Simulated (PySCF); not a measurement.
MoH2O2: frequency calculation

System: MoH2O2.
Method: RKS-based PBE0, Mo def2-TZVP with ECP28, O def2-TZVP, H def2-TZVP; non-relativistic Hamiltonian with a scalar-relativistic core potential; density fitting (PySCF 2.14.0).

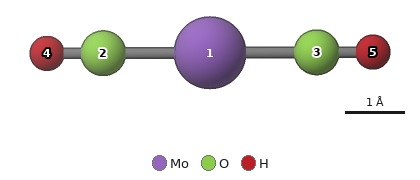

*The structure as given in the input (ball-and-stick view, seen on its broad side; atoms are numbered from 1 in the order of the input). Sticks mark near contacts.*

Bond lengths as drawn: H–O 0.96 Å and Mo–O 1.82 Å.

Input file:
```python
from pyscf import gto, scf, dft
mol = gto.M(atom='''
Mo    -0.000000     0.000000     0.000000
O     -0.339302     0.000000     1.783072
O      0.339302     0.000000    -1.783072
H     -0.518031    -0.000000     2.722317
H      0.518031     0.000000    -2.722317''',
    basis={'Mo': 'def2-TZVP', 'O': 'def2-TZVP', 'H': 'def2-TZVP'},
    ecp={'Mo': 'def2-TZVP'},
    charge=0, spin=0)
mf = dft.RKS(mol, xc='PBE0')
mf.grids.atom_grid = (75, 302)
aux = {'Mo': 'def2-universal-JKFIT', 'O': 'def2-universal-JKFIT', 'H': 'def2-universal-JKFIT'}
mf = mf.density_fit(auxbasis=aux)
mf.conv_tol = 1e-09
mf.diis_space = 10
mf.max_cycle = 60
mf.verbose = 4
mf.kernel()
```

The script is an equivalent of the set-up of the self-consistent field. The run itself was carried out by a driver, which started from the orbitals of the step before it where there was one and computed the further properties.

Launched with:
```bash
OMP_NUM_THREADS=4 python axn.py task.json out
```

What the program printed:
```
init E= -219.703096951306
  HOMO = -0.190115332316431  LUMO = -0.108760931378601  gap/eV = 2.21377
cycle= 1 E= -219.703096951311  delta_E= -5.23e-12  |g|= 1.67e-06  |ddm|= 8.86e-06
  HOMO = -0.190114876537269  LUMO = -0.108760241302196  gap/eV = 2.21377
Extra cycle  E= -219.703096951312  delta_E= -1.14e-12  |g|= 2.81e-06  |ddm|= 7.03e-06
converged SCF energy = -219.703096951312
```

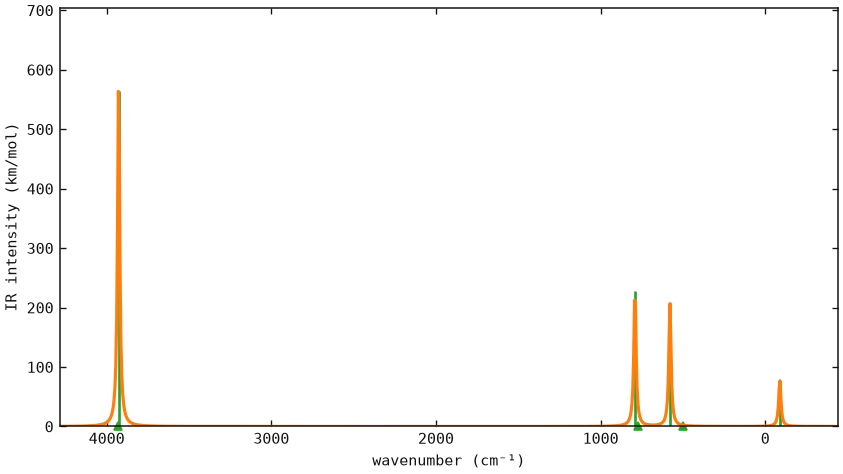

*Harmonic infrared spectrum, unscaled: sticks (degenerate modes added up, dark ones marked on the axis) with a Lorentzian envelope of 16 cm⁻¹ full width, scaled to the tallest stick; imaginary modes are drawn at negative wavenumbers.*

10 modes from 89i to 3933 cm⁻¹, 2 imaginary beyond 8i (89i, 89i cm⁻¹): not a minimum. The strongest line is at 3928 cm⁻¹ (564 km/mol). All modes, in cm⁻¹ (km/mol): 89i (38), 89i (38), 498 (0.0), 498 (0.0), 579 (101), 579 (101), 770 (0.0), 791 (227), 3928 (564), 3933 (0.0).

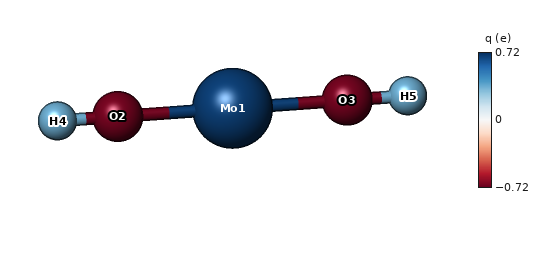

*Mulliken charges, as the colour of each atom (ball-and-stick view, seen at a tilt; atoms are numbered from 1 in the order of the input).*

By element: Mo +0.67, O −0.69 and H +0.35 e.

Results in brief:

- outcome: converged
- total energy: −219.703097 hartree
- HOMO: −5.17 eV
- LUMO: −2.96 eV
- zero-point energy: 0.026371 hartree
- dipole moment: 0.00 D
- wavenumbers, lowest and highest: 89i and 3933 cm⁻¹
- hardware: 4 threads of Arm Neoverse V1, 24 GiB of memory available, shared host
- wall time: 20 s (CPU time 62 s)
- peak memory: 1.6 GiB

The run takes a singlet; with an open-shell metal another spin state may lie lower.
